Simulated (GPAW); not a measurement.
# Charge redistribution in Mn₃SnN

Mn₃SnN (space group Pm3̄m, No. 221), with a = 3.881 Å. Plotted is the density by PBE in GPAW (a 550 eV cutoff and 6 × 6 × 6 k-points) minus the superposed densities of free spherical atoms, in a plane that holds the shortest Mn–N distance. The geometry is the one relaxed with PBE. The run is spin-polarised and started ferromagnetic. Red marks more electrons than in the free atoms, blue fewer; grey discs hide the 0.65 Å about each nucleus in or near the plane.

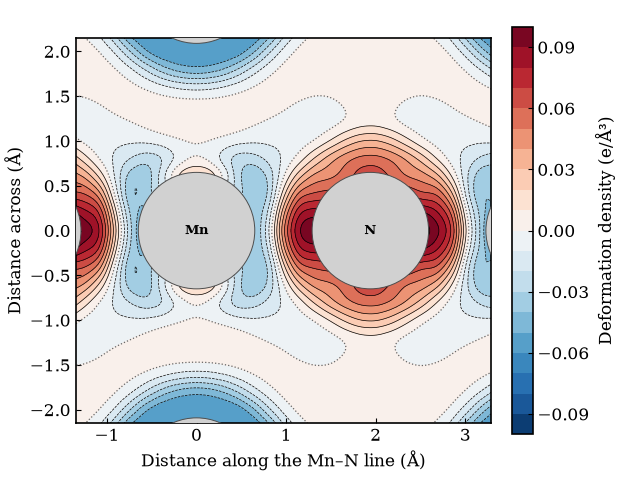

**Does electron density gather or thin out halfway between Mn and N?** It gathers: the map stands at 0.054 e/Å³ there.

**By how much does the density change from one colour step to the next?** By 0.01 e/Å³.

**How far apart are Mn and N?** 1.94 Å, read along the horizontal axis.

Counted over the region closer to an atom than to any other, the charges are N −0.28 e, Mn 0.00 e and Sn +0.29 e (positive where electrons were lost). In the whole cell, more than half an ångström from the nuclei, the deformation density runs from −0.074 to 0.217 e/Å³.

Unless a measurement is named, the values are calculated.

The run (GPAW, SCF and density, PBE, spin-polarised, Mn3SnN, 5 atoms, k-mesh 6×6×6, cutoff 550 eV) took 33 s on 4 MPI ranks of Intel Xeon Platinum 8488C (Sapphire Rapids), shared host.
